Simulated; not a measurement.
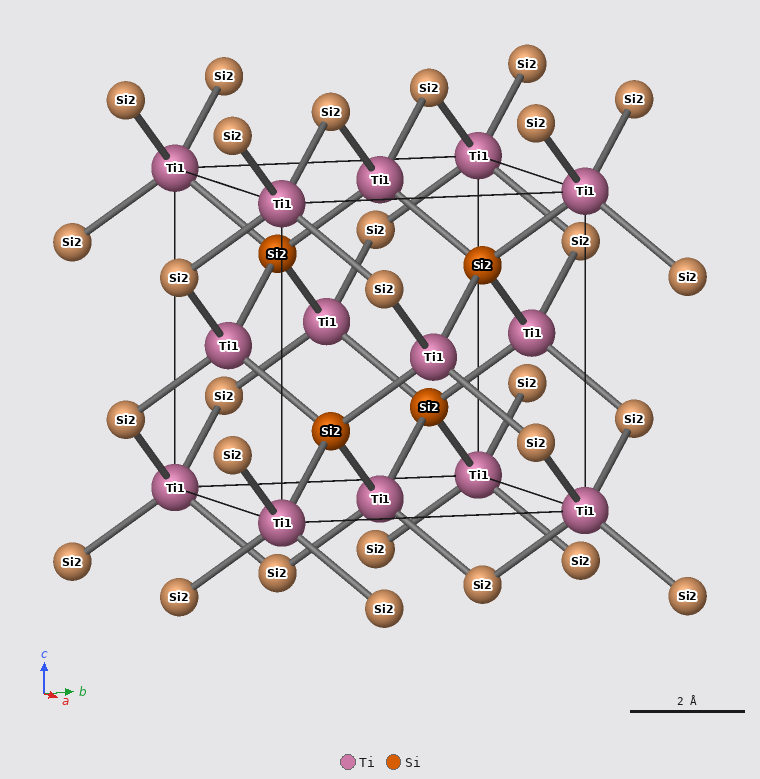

Figure 1. The structure as given in the input (ball-and-stick view of the cell 4 times as large as that of the calculation, set on its symmetry axes, seen slightly off an axis; neighbours outside the cell are drawn fainter; atoms are numbered from 1 in the order of the input). An atom can appear more than once, as a periodic image. Near neighbours in the periodic cell (some may lie outside the picture): Ti has 4 Si at 2.45 Å; Si has 4 Ti at 2.45 Å.

# Run report: TiSi, single-point calculation

The run: single-point calculation of TiSi (F-43m, 2 atoms in the cell). Method and program: DFT LDA, scalar-relativistic, plane waves, PAW, no spin polarisation.

Figures and captions count atoms from 1; the log counts them from 0 in places.

Input
```yaml
crystal:
  lattice:
    - [0.0, 2.8287547652, 2.8287547652]
    - [2.8287547652, 0.0, 2.8287547652]
    - [2.8287547652, 2.8287547652, 0.0]
  atoms:
    - { symbol: Ti, position: [0.0, 0.0, 0.0] }
    - { symbol: Si, position: [0.25, 0.25, 0.25] }
basis:
  ecutwfc: 420
kpoints:
  mp_grid: { grid: [6, 6, 6] }
hamiltonian:
  xc: lda
scf:
  occupations: { method: gaussian, width: 0.05 }
output:
  forces: true
  stress: true
  eigenvalues: true
```

Run on 4 threads of Intel Xeon @ 2.50GHz (Skylake/Cascade Lake), 189 GiB of memory available, shared host.

Launched with:
```bash
dft run input.yaml --threads 4 --pin off --max-ram 12288MiB --backend cpu --events-out ev --progress --plain --runs-dir out
```

Output
```
Engine: dft, x86_64-unknown-linux-gnu
Pseudopotentials: kind: paw
Pseudopotential: Ti, paw, valence charge 12, recommended cutoff 420 eV (normal), Ti.paw
Pseudopotential: Si, paw, valence charge 4, recommended cutoff 420 eV (normal), Si.paw
Functional definition: SPW92
  exchange = slater_x
  correlation = pw_c
Crystal: 2 atoms, lattice volume = 45.271 Å³
Basis set: ecut = 420 eV, 893 PW (Γ)
Bands: 12, of which v1, the nominal top of the filled ones, is band 8 counted from 1 (7 counted from 0)
Symmetry: 24 space group operations
Space group: F-43m (ITA 216), of the structure as read, at distance tolerance 3.6e-5 Å
k-points: 16 of 216 (time reversal used)
Non-local potential: Ti, projectors of the file, l = 0: 3, l = 1: 2, l = 2: 3, l = 3: 1
Non-local potential: Si, projectors of the file, l = 0: 2, l = 1: 2, l = 2: 2
PAW form: soft (Blöchl's): semilocal exchange-correlation on the pseudo side does not see the compensation charge
PAW frozen core: Ti, regenerated for the run's functional, and the local potential with it (the file was generated under x = pbe(κ = 0.804, μ = 0.2195149727645171), c = pbe(β = 0.06672455060314922))
PAW frozen core: Si, regenerated for the run's functional, and the local potential with it (the file was generated under x = pbe(κ = 0.804, μ = 0.2195149727645171), c = pbe(β = 0.06672455060314922))
PAW one-centre angular grid: Ti, 590 points (default); XC on 64 Gauss nodes
PAW one-centre angular grid: Si, 110 points (default); XC on 64 Gauss nodes
Initial density: superposition of atomic densities (neutral atoms: chi_scale 0, normalization atom), corrected by the library's trained network
Initial wavefunctions: pseudopotential atomic-orbital guess
Functional: x = slater, c = lda
SCF iter   1: F=—  HF=-3057.566699 eV  |F-HF|=—  |Δ(HF+E_count)|=         —  Δρ=5.17e-3  dr2=8.29e-3  ethr=1.77e-3  ⟨swp⟩=5.4  Hψ=1117  notcnv=0
preconditioner: auto → none  [insulator: Δε(μ)=0.117 eV  Ē_g=4.472 eV  σ=0.050 eV  W_gap=0.61  n_scr=14 (ndim 8)  ℏωp=15.6 eV  f_vac=0.000  D(μ)=0.87/eV (n_scr^D=0)  ε∞_Penn≈13.2]
SCF iter   2: F=—  HF=-3057.565651 eV  |F-HF|=—  |Δ(HF+E_count)|=   1.05e-3  Δρ=2.01e-3  dr2=6.41e-4  ethr=5.18e-5  ⟨swp⟩=1.9  Hψ=350  notcnv=0
SCF iter   3: F=—  HF=-3057.565641 eV  |F-HF|=—  |Δ(HF+E_count)|=   1.03e-5  Δρ=4.79e-4  dr2=5.56e-5  ethr=4.01e-6  ⟨swp⟩=2.1  Hψ=228  notcnv=0
SCF iter   4: F=—  HF=-3057.565641 eV  |F-HF|=—  |Δ(HF+E_count)|=   1.27e-7  Δρ=3.33e-5  dr2=3.59e-7  ethr=3.48e-7  ⟨swp⟩=2.0  Hψ=215  notcnv=0
iter 5 did not close the SCF: its close was put off for the readings that it lacked (scf_convergence_deferred on its scf_iter line)
SCF iter   5: F=-3057.565641 eV  HF=-3057.565641 eV  |F-HF|=1.68e-8  |Δ(HF+E_count)|=   1.24e-7  Δρ=6.83e-6  dr2=2.44e-8  ethr=2.24e-9  ⟨swp⟩=2.8  Hψ=326  notcnv=0
SCF iter   6: F=-3057.565641 eV  HF=-3057.565641 eV  |F-HF|=5.18e-11  |Δ(HF+E_count)|=   1.58e-9  Δρ=6.82e-7  dr2=1.03e-10  ethr=1.53e-10  ⟨swp⟩=2.2  Hψ=576  notcnv=0
SCF 1 converged in 6 iterations: F = -3057.565641 eV  dr2 = 1.03e-10
  greatest PAW one-centre occupation: 0.999 electrons in one spin orbital (limit 2), on the Ti atom at site 0 (counted from 0), in its partial waves of l = 0
SCF converged after 6 iterations
Free energy (F): -3057.565641 eV
Harris-Foulkes:  -3057.565641 eV  (|F-HF|=5.18e-11)
Internal energy: -3057.564547 eV  (E = F + TS)
E sigma→0 (E₀):  -3057.565094 eV
Entropy (-TS):   -0.001094 eV (-0.547 meV/atom)
Fermi energy:    6.374649 eV
--- Per-component energies (eV) ---
  E_band       = -228.099414
  E_kinetic    = 310.939102
  E_local      = -1248.023965  (includes V_loc(G=0)·N_el)
  E_nonlocal   = 41.564069
  E_hartree    = 504.431105
  E_xc         = -149.956830
  E_vxc        = -166.663308  (∫ρ·V_xc dr)
  E_paw        = -1485.394029  (= ΣΔE_a)
  E_vpaw       = -174.777826  (= ΣTr[D̂ρ^β])
  E_aug_tail   = 0.000098  (compensation charges beyond the density's cutoff)
  E_ewald      = -1031.534377
  E_core_change = 0.410281  (= ΣΔE_core)
  E_smearing   = -0.001094  (= −TS)
  E_closure    = -0.000000  (closes the sum)
  Σ components = -3057.565641   (vs F -3057.565641, Δ=0.00e0)
--- Forces (eV/Å), atoms counted from 1 ---
  atom   1  Ti     0.00000000    -0.00000000    -0.00000000
  atom   2  Si     0.00000000    -0.00000000    -0.00000000
  max |Σ_I F_I| component: 5.37e-16 eV/Å
--- Stress (GPa, compression-positive) ---
       -0.007330      -0.000000      -0.000000
        0.000000      -0.007330       0.000000
       -0.000000       0.000000      -0.007330
  P = ⅓ Tr σ = -0.0073 GPa (-0.073 kbar)
--- Band table (eV; the first three rows and the last of 16) ---
  k-point 0: bands = ["-49.8527", "-26.4243", "-26.4243", "-26.4243", "-1.7817", "5.2967", "5.2967", "5.2967", "7.3608", "7.3608", "12.2912", "12.8884"]
  k-point 1: bands = ["-49.8522", "-26.4316", "-26.4254", "-26.4254", "-1.4680", "4.9186", "5.4019", "5.4019", "7.3095", "7.3095", "10.8009", "12.2959"]
  k-point 2: bands = ["-49.8513", "-26.4464", "-26.4276", "-26.4276", "-0.6937", "4.1385", "5.5425", "5.5425", "7.4227", "7.4227", "8.7238", "11.2846"]
  k-point 15: bands = ["-49.8502", "-26.4492", "-26.4392", "-26.4353", "0.4131", "3.9977", "5.4667", "6.1387", "6.4801", "7.4639", "7.9913", "8.6269"]
```

Summary

```tsv
quantity	value
outcome	converged
space group (tolerance 0.01 Å)	F-43m (216)
electrons treated	16
free energy	−3057.5656 eV
Fermi energy	6.375 eV
gap on the k-point mesh	none (metallic)
pressure	−0.01 GPa
largest force (length of the vector)	under 0.001 eV/Å
wall time	1.3 s (CPU time 2.5 s)
peak memory	0.32 GiB
```
